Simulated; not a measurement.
Zn$_{8}$O$_{9}$: nudged elastic band (part 2 of 3)

Continued. System: Zn$_{8}$O$_{9}$ (slab, 17 atoms in the cell). Method: DFT PBEsol, scalar-relativistic, plane waves, PAW, PAW set soft_1, spin-polarised; cutoff 420 eV, 1×1×1 k-mesh, Fermi–Dirac smearing of 0.05 eV, collinear spins. The structure derives from an entry of the Crystallography Open Database. The run did not end well. One setting was made poor on purpose. The input holds or restrains some coordinates. It belongs to a series of runs on one base structure; here: band between the two ends.

Geometry of the input (Å; fractional positions):
```
6.3900  0.0000  0.0000
-3.1950  5.5339  0.0000
0.0000  0.0000  17.4970
Zn 0.1667  0.3333  0.0572
Zn 0.3498  0.1710  0.2181
O  0.1751  0.3385  0.1763
O  0.4667  0.3865  0.3136
Zn 0.1667  0.8333  0.0572
Zn 0.3339  0.6750  0.2052
O  0.1580  0.8427  0.1724
O  0.4158  0.9161  0.2912
Zn 0.6667  0.3333  0.0572
Zn 0.8362  0.1584  0.2069
O  0.6711  0.3234  0.1679
O  0.8156  0.1168  0.3192
Zn 0.6667  0.8333  0.0572
Zn 0.8281  0.6547  0.2064
O  0.6675  0.8256  0.1677
O  0.6883  0.5722  0.3117
O  0.5915  0.9761  0.3460
```

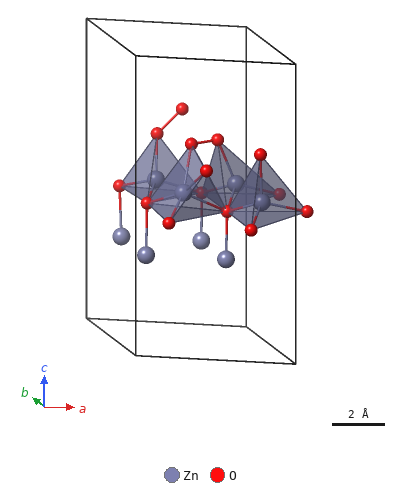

The structure as given in the input (polyhedral view of the cell of the calculation, with the vacuum cut short, seen slightly off an axis; polyhedra are completed across the faces of the cell). An atom can appear more than once, as a periodic image.

Output, continued
```
NEB image 2
preconditioner: auto → LDOS  [metal: Δε(μ)=0.095 eV  Ē_g=10.319 eV  σ=0.050 eV  W_gap=0.44  n_scr=106 (ndim 8)  ℏωp=18.3 eV  f_vac=0.593  D(μ)=14.59/eV (n_scr^D=82)]
spin=Collinear: LDOS preconditioning applied to the charge; magnetization (m = ρ↑ − ρ↓) channel mixes plain (no charge-response kernel on spin).
the starting moments were not kept: 2 of 5 ended reversed and 2 kept their direction, counting a site from 0.1 of the cell's largest site moment. The largest reversed, site 16 (counted from 0, in the order of the report's site_moments_mub), started with +0.24 μB and closes at -5.8e-1 μB in its sphere.
NEB image 3
preconditioner: auto → Resta (q_TF=auto, 2.154 Å⁻¹)  ε∞=3.9  [insulator: Δε(μ)=0.119 eV  Ē_g=10.727 eV  σ=0.050 eV  W_gap=0.53  n_scr=106 (ndim 8)  ℏωp=18.3 eV  f_vac=0.591  D(μ)=13.55/eV (n_scr^D=70)  ε∞_Penn≈3.9  vacuum switching on, ρ_ref=8.3e-3 e/Å³]
spin=Collinear: Resta preconditioning applied to the charge; magnetization (m = ρ↑ − ρ↓) channel mixes plain (no charge-response kernel on spin).
preconditioner: auto → LDOS  [metal: Δε(μ)=0.034 eV  Ē_g=10.753 eV  σ=0.050 eV  W_gap=0.17  n_scr=106 (ndim 8)  ℏωp=18.3 eV  f_vac=0.591  D(μ)=14.33/eV (n_scr^D=82)]
spin=Collinear: LDOS preconditioning applied to the charge; magnetization (m = ρ↑ − ρ↓) channel mixes plain (no charge-response kernel on spin).
the starting moments were not kept: 2 of 5 ended reversed and 3 kept their direction, counting a site from 0.1 of the cell's largest site moment. The largest reversed, site 3 (counted from 0, in the order of the report's site_moments_mub), started with -0.3 μB and closes at +1.0e-1 μB in its sphere.
  greatest PAW one-centre occupation: 0.990 electrons in one spin orbital (limit 2), on the Zn atom at site 5 (counted from 0), in its partial waves of l = 2
NEB iter   2: max|band force component| = 4.067e0 eV/Å  barrier→ = 4.0310 eV  barrier← = 4.0310 eV  Δτ_max = 0.1047 Å  (82 SCF iters)
[... from here on the SCF iterations and repeated set-up lines of each step are left out, up to the last step ...]
NEB image 1
NEB image 2
NEB image 3
NEB iter   3: max|band force component| = 3.241e0 eV/Å  barrier→ = 2.6240 eV  barrier← = 2.6240 eV  Δτ_max = 0.1089 Å  (67 SCF iters)
NEB image 1
NEB image 2
NEB image 3
NEB iter   4: max|band force component| = 2.060e0 eV/Å  barrier→ = 1.7476 eV  barrier← = 1.7476 eV  Δτ_max = 0.1039 Å  (64 SCF iters)
NEB image 1
NEB image 2
NEB image 3
NEB iter   5: max|band force component| = 1.269e0 eV/Å  barrier→ = 1.2954 eV  barrier← = 1.2954 eV  Δτ_max = 0.1069 Å  (55 SCF iters)
NEB image 1
NEB image 2
NEB image 3
NEB iter   6: max|band force component| = 8.116e-1 eV/Å  barrier→ = 0.9801 eV  barrier← = 0.9801 eV  Δτ_max = 0.1063 Å  (57 SCF iters)
NEB image 1
NEB image 2
NEB image 3
NEB iter   7: max|band force component| = 1.268e0 eV/Å  barrier→ = 0.8116 eV  barrier← = 0.8116 eV  Δτ_max = 0.0510 Å  (55 SCF iters)
NEB image 1
NEB image 2
NEB image 3
NEB iter   8: max|band force component| = 1.129e0 eV/Å  barrier→ = 0.7022 eV  barrier← = 0.7022 eV  CI = image 2  Δτ_max = 0.1050 Å  (47 SCF iters)
NEB image 1
NEB image 2
NEB image 3
NEB iter   9: max|band force component| = 2.056e0 eV/Å  barrier→ = 0.9321 eV  barrier← = 0.9321 eV  CI = image 2  Δτ_max = 0.1063 Å  (46 SCF iters)
NEB image 1
NEB image 2
NEB image 3
NEB iter  10: max|band force component| = 2.100e0 eV/Å  barrier→ = 1.0039 eV  barrier← = 1.0039 eV  CI = image 2  Δτ_max = 0.2000 Å  (43 SCF iters)
NEB image 1
NEB image 2
NEB image 3
NEB iter  11: max|band force component| = 1.943e0 eV/Å  barrier→ = 0.8716 eV  barrier← = 0.8716 eV  CI = image 2  Δτ_max = 0.2000 Å  (49 SCF iters)
NEB image 1
NEB image 2
NEB image 3
NEB iter  12: max|band force component| = 9.885e-1 eV/Å  barrier→ = 0.5602 eV  barrier← = 0.5602 eV  CI = image 2  Δτ_max = 0.2000 Å  (59 SCF iters)
NEB image 1
NEB image 2
NEB image 3
NEB iter  13: max|band force component| = 5.598e-1 eV/Å  barrier→ = 0.3487 eV  barrier← = 0.3487 eV  CI = image 2  Δτ_max = 0.1980 Å  (54 SCF iters)
NEB image 1
NEB image 2
NEB image 3
NEB iter  14: max|band force component| = 8.846e-1 eV/Å  barrier→ = 0.1691 eV  barrier← = 0.1691 eV  CI = image 2  Δτ_max = 0.1989 Å  (46 SCF iters)
NEB image 1
NEB image 2
NEB image 3
NEB iter  15: max|band force component| = 1.662e0 eV/Å  barrier→ = 0.2420 eV  barrier← = 0.2420 eV  CI = image 2  Δτ_max = 0.1012 Å  (49 SCF iters)
  M     (μB):  +2.0000  +2.0000  +2.0004  -2.0004  -2.0000
  M_abs (μB):   5.5797   3.2568   2.8425   3.5784   5.5796
NEB image 1
preconditioner: auto → LDOS  [metal: Δε(μ)=0.095 eV  Ē_g=11.002 eV  σ=0.050 eV  W_gap=0.44  n_scr=106 (ndim 8)  ℏωp=18.3 eV  f_vac=0.599  D(μ)=8.72/eV (n_scr^D=50)]
spin=Collinear: LDOS preconditioning applied to the charge; magnetization (m = ρ↑ − ρ↓) channel mixes plain (no charge-response kernel on spin).
preconditioner: auto → Resta (q_TF=auto, 2.154 Å⁻¹)  ε∞=3.8  [insulator: Δε(μ)=0.112 eV  Ē_g=10.987 eV  σ=0.050 eV  W_gap=0.51  n_scr=106 (ndim 8)  ℏωp=18.3 eV  f_vac=0.600  D(μ)=8.18/eV (n_scr^D=38)  ε∞_Penn≈3.8  vacuum switching on, ρ_ref=8.8e-3 e/Å³]
spin=Collinear: Resta preconditioning applied to the charge; magnetization (m = ρ↑ − ρ↓) channel mixes plain (no charge-
[...]
SCF iter  16: F=-31276.475064 eV  HF=-31276.475064 eV  |F-HF|=7.68e-10  |Δ(HF+E_count)|=   2.46e-9  Δρ=3.36e-7 (↑2.61e-7 ↓3.36e-7)  dr2=1.12e-9  dr2_m=2.70e-10  M=-1.764 μB ∫|m|=1.836 μB  ethr=4.89e-12  ⟨swp⟩=1.0  Hψ=500  notcnv=0
SCF 74 converged in 16 iterations: F = -31276.475064 eV  dr2 = 1.12e-9
NEB iter  24: max|band force component| = 1.791e0 eV/Å  barrier→ = -0.0910 eV  barrier← = -0.0910 eV  CI = image 2  Δτ_max = 0.2000 Å  (49 SCF iters)
  M     (μB):  +2.0000  +1.9977  +2.0026  -1.7643  -2.0000
  M_abs (μB):   5.5797   2.1430   2.7311   1.8579   5.5796
```

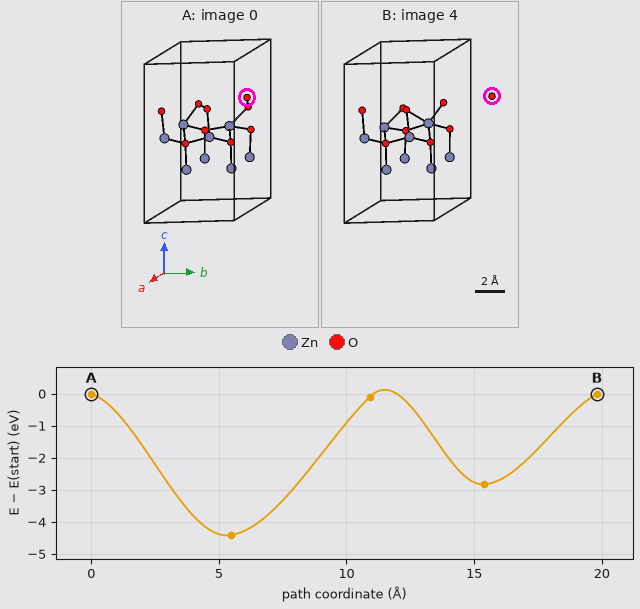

Images of the last band (counted from 0; ball-and-stick, simulation cell, with the vacuum cut short, seen slightly off an axis), with the moving atom and its periodic copies ringed, above the energy along the path; the line is a cubic interpolation that uses the forces. No image lies above both ends; the end is 0.000 eV below the start. A local maximum stands at image 2, −0.091 eV from the start. The path is 19.82 Å long, and O17 moves most (3.19 Å). The band had not converged after 24 iterations. The end points carry forces over 0.1 eV/Å, so they aren't fully relaxed minima and the barriers are approximate.

```
Step failed. What follows is not a result of the run: it is the report of the last solve that finished, which converged after 16 SCF iterations.
Magnetization: -1.7643 μB (74.1178 up, 75.8822 down)
Absolute magnetization: 1.8579 μB (∫|ρ↑−ρ↓|, with the PAW one-centre terms)
Spin contamination: 0.0170 ħ² per cell (⟨S²⟩ above its minimum at these occupations)
Per-site moments (μB) at R_I (Å): [(-0.09177630718062083, 0.8094641672110501), (-0.0032584858280736376, 0.7891016532361408), (-0.04228197837603614, 0.755123383688665), (-0.004664066811867759, 0.6160702099712781), (-0.05356699717229024, 0.7746653961560528), (-0.0014249050632637954, 0.7787766851669197), (-0.08005076115375684, 0.7746653961560528), (-0.0006553778546634175, 0.6106551803611407), (-0.025414873049084786, 0.7762724430735195), (-0.0008107418759394443, 0.7538956504366742), (-0.027629979369460947, 0.7541973229638715), (-0.0004397877610133828, 0.6106551803611407), (-0.010009872770110366, 0.7541973229638715), (-0.005573717194156254, 0.7977210116056099), (-0.03800597945546178, 0.7705548417809951), (0.004211913390565216, 0.573838131043148), (0.0026463583726894736, 0.573838131043148)]
Free energy (F): -31276.475064 eV
Harris-Foulkes:  -31276.475064 eV  (|F-HF|=7.68e-10)
Internal energy: -31276.424076 eV  (E = F + TS)
E sigma→0 (E₀):  -31276.449570 eV
Entropy (-TS):   -0.050988 eV (-2.999 meV/atom)
Fermi energy:    -0.008643 eV
--- Per-component energies (eV) ---
  E_band       = -1222.776238
  E_kinetic    = 2672.528902
  E_local      = -99794.821093  (includes V_loc(G=0)·N_el)
  E_nonlocal   = 7063.841407
  E_hartree    = 46894.333781
  E_xc         = -1243.087744
  E_vxc        = -1206.841875  (∫ρ·V_xc dr)
  E_paw        = -16292.284998  (= ΣΔE_a)
  E_vpaw       = -3746.155182  (= ΣTr[D̂ρ^β])
  E_aug_tail   = 0.004753  (compensation charges beyond the density's cutoff)
  E_ewald      = 29416.364477
  E_core_change = 6.696438  (= ΣΔE_core)
  E_smearing   = -0.050988  (= −TS)
  E_closure    = -0.000000  (closes the sum)
  Σ components = -31276.475064   (vs F -31276.475064, Δ=0.00e0)
--- Forces (eV/Å), atoms counted from 1 ---
  atom   1  Zn     0.42602631    -0.62021064     0.55290731
  atom   2  Zn    -0.37133086    -0.50649938     0.17086223
  atom   3  O      0.23856998    -0.23020228    -0.50948455
  atom   4  O     -0.02203138    -0.00683869     0.97741955
  atom   5  Zn    -0.34203960     1.05343605     0.33111517
  atom   6  Zn     0.21273094     0.25088414     0.34301688
  atom   7  O     -0.27959941    -0.27595537    -0.60158816
  atom   8  O      0.20682702    -0.05532378    -0.17624635
  atom   9  Zn    -0.17147835     0.55110443    -0.28539126
  atom  10  Zn    -0.05874891     0.01236334     0.15553265
  atom  11  O     -0.41807810     0.34995457     0.33725096
  atom  12  O     -0.01434977    -0.12730928     0.18485295
  atom  13  Zn     0.53532446    -0.39686317    -0.58930259
  atom  14  Zn     0.07226739     0.29195203     0.23684041
  atom  15  O      0.03076683    -0.09341861    -0.13316974
  atom  16  O      0.03640524    -0.24604871     0.09077527
  atom  17  O     -0.08125776     0.04898108    -1.08541462
  max |Σ_I F_I| component: 2.39e-5 eV/Å
--- Band table (eV) ---
  k-point 0 ↑: bands = ["-24.8742", "-22.7511", "-20.3372", "-20.0174", "-19.7893", "-19.5993", "-19.4959", "-16.6412", "-15.3523", "-9.6959", "-9.1222", "-9.0152", "-8.9710", "-8.8358", "-8.7692", "-8.7311", "-8.6652", "-8.5197", "-8.4721", "-8.3706", "-8.2218", "-8.1578", "-8.1140", "-8.0810", "-8.0565", "-7.9936", "-7.9561", "-7.8125", "-7.8049", "-7.7513", "-7.6897", "-7.6397", "-7.6176", "-7.5868", "-7.5169", "-7.4922", "-7.4549", "-7.4051", "-7.3933", "-7.3729", "-7.3295", "-7.2973", "-7.2391", "-7.2268", "-7.2200", "-7.1722", "-7.1313", "-7.0865", "-7.0447", "-6.9621", "-6.8466", "-6.6863", "-6.4063", "-6.3588", "-6.1648", "-6.0335", "-5.7818", "-5.6753", "-5.4042", "-5.0113", "-4.6897", "-4.5810", "-4.5076", "-4.1919", "-4.0256", "-3.7476", "-3.6776", "-3.5672", "-3.2643", "-2.8171", "-2.3513", "-2.0439", "-1.7860", "-0.9740", "0.0922", "0.3733", "0.6200", "0.6257", "1.0155", "1.4724", "2.0627", "2.2085", "2.3062", "2.9764", "3.2478", "3.6427", "4.1173", "4.2429", "4.6307", "4.8664", "5.1365", "5.3726", "5.8781"]
  k-point 0 ↓: bands = ["-24.8723", "-22.7531", "-20.3971", "-20.0536", "-19.8774", "-19.6663", "-19.5700", "-16.6421", "-15.3477", "-9.7015", "-9.1668", "-9.0539", "-9.0186", "-8.8636", "-8.7943", "-8.7746", "-8.6968", "-8.5463", "-8.5068", "-8.4019", "-8.2639", "-8.1935", "-8.1486", "-8.1125", "-8.1008", "-8.0335", "-7.9949", "-7.8469", "-7.8404", "-7.7823", "-7.7401", "-7.6976", "-7.6729", "-7.6206", "-7.5566", "-7.5234", "-7.4755", "-7.4412", "-7.4310", "-7.4007", "-7.3733", "-7.3412", "-7.3049", "-7.2776", "-7.2642", "-7.2288", "-7.1408", "-7.1185", "-7.0863", "-6.9789", "-6.8952", "-6.7046", "-6.4358", "-6.3982", "-6.2317", "-6.1182", "-5.8622", "-5.7496", "-5.4525", "-5.1275", "-4.7922", "-4.6413", "-4.5924", "-4.2688", "-4.1025", "-3.8163", "-3.7303", "-3.6164", "-3.3035", "-2.9927", "-2.4463", "-2.0703", "-1.7936", "-0.9786", "-0.4561", "-0.0895", "0.1445", "0.2787", "0.6237", "1.2647", "1.7636", "2.0486", "2.2272", "2.7832", "3.0662", "3.4447", "3.9261", "4.1829", "4.5309", "4.7755", "5.0291", "5.2175", "5.5650"]
End of that report.
this run last wrote the band of iteration 24 to [file]
Error: NEB band did not converge after 24 iterations: max|band force component| = 1.79e0 eV/Å (threshold 5.0e-2); raise `neb.max_iterations` in a new run, which can start from the last band evaluated (`neb.initial_path`, with `crystal.atoms` and `neb.final_atoms` set to its first and last images), add images, or start from endpoints closer to local minima. Where this run's directory can be resumed (`checkpoint.write`), a resume goes on for up to `neb.max_iterations` more; to start a new run from the last band, take its images' positions from the `neb_iteration` event of iteration 24 (`data.images[].positions_ang`), in the event stream of the run that computed that iteration (not this run's, if it was resumed behind it). With `checkpoint.write`, `steps/00-neb/state/checkpoint.json` in the run directory holds the last saved band, under `neb.evaluated.images[].positions_ang` (a band under a hybrid functional on support functions is neither saved nor resumed: `neb.initial_path` says where its path is): check the last entry of `neb.iterations` there, which is earlier than 24 if that iteration was not saved or its write failed. If the band's step has no `state` directory and holds `state.next`, a write was cut short, and the file is under `state.next` instead (behind a loss of power it can be under `state.prev`)
this run wrote the band of iteration 24 to [file] as well, whether or not its events were kept: a new run's `neb.initial_path` can list its `images[].positions_ang`
a run's events are kept only if it was started with --events-out <file>, and are in that file
```

The last band as extended XYZ (Å, eV, eV/Å)
```
17
Lattice="6.3900 0.0000 0.0000 -3.1950 5.5339 0.0000 0.0000 0.0000 17.4970" Properties=species:S:1:pos:R:3:forces:R:3 image=0 energy=-31273.64941
Zn    0.0000    1.8446    1.0000    0.1691  -0.1264   0.9481
Zn    1.6891    0.9463    3.8168   -0.0120  -0.0253   0.1240
O     0.0373    1.8731    3.0853    0.0774   0.1344  -0.3158
O     1.7473    2.1387    5.4874    0.1169   0.1072  -0.1013
Zn   -1.5975    4.6116    1.0000    0.2019  -0.1751   0.8033
Zn   -0.0227    3.7352    3.5897    0.0193  -0.0472   0.2163
O    -1.6828    4.6635    3.0162   -0.3726   0.0779  -0.5050
O    -0.2702    5.0699    5.0956   -0.2013  -0.1088  -0.4742
Zn    3.1950    1.8446    1.0000   -0.4263   0.1371   0.3609
Zn    4.8373    0.8763    3.6194    0.0757   0.0016   0.2502
O     3.2552    1.7897    2.9372    0.1614  -0.0467  -0.7118
O     4.8384    0.6465    5.5849    0.3140   0.2986  -0.3257
Zn    1.5975    4.6116    1.0000    0.1377   0.1292   0.3840
Zn    3.1997    3.6229    3.6117    0.0242   0.0517   0.0383
O     1.6276    4.5690    2.9351   -0.0066  -0.1250  -0.7680
O     2.5700    3.1665    5.4534   -0.1125  -0.0756  -0.1561
O     0.6609    5.4019    6.0539   -0.1661  -0.2077   0.2327
17
Lattice="6.3900 0.0000 0.0000 -3.1950 5.5339 0.0000 0.0000 0.0000 17.4970" Properties=species:S:1:pos:R:3:forces:R:3 image=1 energy=-31278.06026
Zn    0.0000    1.8446    1.0000   -1.1051   2.0036  -0.0947
Zn    2.4676    0.6433    4.4255    0.0172  -0.0981   0.0902
O     1.4409    0.8385    1.1357    1.7875   1.1060  -0.7740
O     2.0487    2.3703    4.9115    0.2195   0.0580   0.2447
Zn   -1.5975    4.6116    1.0000    0.7789  -2.7353   0.4011
Zn    1.0922    3.8023    4.1586    0.0615  -0.2425  -0.1785
O    -0.5956    4.5188    3.6257   -0.1135   0.0682  -0.1485
O     1.1566    5.7260    4.9965    0.4584   0.2129  -0.0558
Zn    3.1950    1.8446    1.0000    0.2429   0.2328   0.2420
Zn    5.7115    0.3691    3.2531   -0.0063   0.0103   0.1431
O     4.8750    1.8523    2.0698   -0.7907  -0.2831   0.1136
O     5.9070    1.7831    4.6030    0.5953  -0.1714  -0.2194
Zn    1.5975    4.6116    1.0000   -0.9085  -0.0191  -0.3701
Zn    4.5540    2.9982    3.6853   -0.3200   0.7430   0.0653
O     2.5713    4.1513    2.5576   -0.2189  -0.2751  -0.0174
O     3.3428    3.0908    5.1157   -0.3843  -0.1273  -0.0510
O     2.1130    6.6080    5.6509   -0.3139  -0.4829   0.6094
17
Lattice="6.3900 0.0000 0.0000 -3.1950 5.5339 0.0000 0.0000 0.0000 17.4970" Properties=species:S:1:pos:R:3:forces:R:3 image=2 energy=-31273.74036
Zn    0.0000    1.8446    1.0000   -0.5398   0.6270   0.2148
Zn    2.5079   -0.1907    3.9333   -0.3985   0.0925  -0.2262
O     0.0508    1.2130    2.7270   -0.1039  -0.1526  -1.0001
O     1.8873    1.3551    4.8066    0.1309   0.9461   0.1669
Zn   -1.5975    4.6116    1.0000    0.4860   0.1304   0.0313
Zn    0.6315    2.5512    3.7952    0.5118   0.4098   1.1508
O    -1.9202    4.2789    2.7634    0.0266   0.0766   0.5778
O     0.2201    4.0083    4.8616    0.1718  -0.2878  -0.1067
Zn    3.1950    1.8446    1.0000   -0.3026  -0.3591   0.3551
Zn    5.3580   -0.1831    3.2685    0.1516  -0.6132   0.8737
O     3.6804    0.7524    2.5376    0.2692  -0.1956  -0.2728
O     5.0493   -0.9152    5.2592   -0.0762   1.5388  -0.0577
Zn    1.5975    4.6116    1.0000   -0.2874   0.1804  -0.7360
Zn    3.7616    2.6763    3.4212   -0.1031  -0.2648   0.2020
O     1.8905    3.3873    2.3623    0.1014  -0.4291  -0.6133
O     2.8713    2.4151    5.0429   -0.0582  -0.8071  -0.1508
O     1.8015    5.9122    5.5394    0.0201  -0.8924  -0.4087
17
Lattice="6.3900 0.0000 0.0000 -3.1950 5.5339 0.0000 0.0000 0.0000 17.4970" Properties=species:S:1:pos:R:3:forces:R:3 image=3 energy=-31276.47506
Zn    0.0000    1.8446    1.0000    0.4260  -0.6202   0.5529
Zn    2.1881    0.5115    3.5297   -0.3713  -0.5065   0.1709
O     0.4026    1.2239    3.2199    0.2386  -0.2302  -0.5095
O     2.4607    2.2611    4.4117   -0.0220  -0.0068   0.9774
Zn   -1.5975    4.6116    1.0000   -0.3420   1.0534   0.3311
Zn    0.6919    3.0614    3.5428    0.2127   0.2509   0.3430
O    -1.2442    3.0294    1.9481   -0.2796  -0.2760  -0.6016
O    -0.1381    4.5560    4.3583    0.2068  -0.0553  -0.1762
Zn    3.1950    1.8446    1.0000   -0.1715   0.5511  -0.2854
Zn    5.1270    0.6142    3.6728   -0.0587   0.0124   0.1555
O     3.8500    0.3423    1.9249   -0.4181   0.3500   0.3373
O     4.2591   -0.3548    4.9566   -0.0143  -0.1273   0.1849
Zn    1.5975    4.6116    1.0000    0.5353  -0.3969  -0.5893
Zn    3.8632    3.2579    3.3970    0.0723   0.2920   0.2368
O     2.2672    3.2135    2.0422    0.0308  -0.0934  -0.1332
O     4.3182    3.1143    5.2711    0.0364  -0.2460   0.0908
O    -0.0450    8.0365    5.7144   -0.0813   0.0490  -1.0854
```

Timing: the PBEsol path search behind this (17 atoms in its input) lasted 6.8 min of wall time on 4 threads of Arm Neoverse V2, with a peak memory of 1.9 GiB. Command: `dft run input.yaml --threads 4 --pin off --max-ram 10240MiB --backend cpu --events-out ev --progress --plain --runs-dir out`. The host was shared, so the time is rough. The program was a development build.
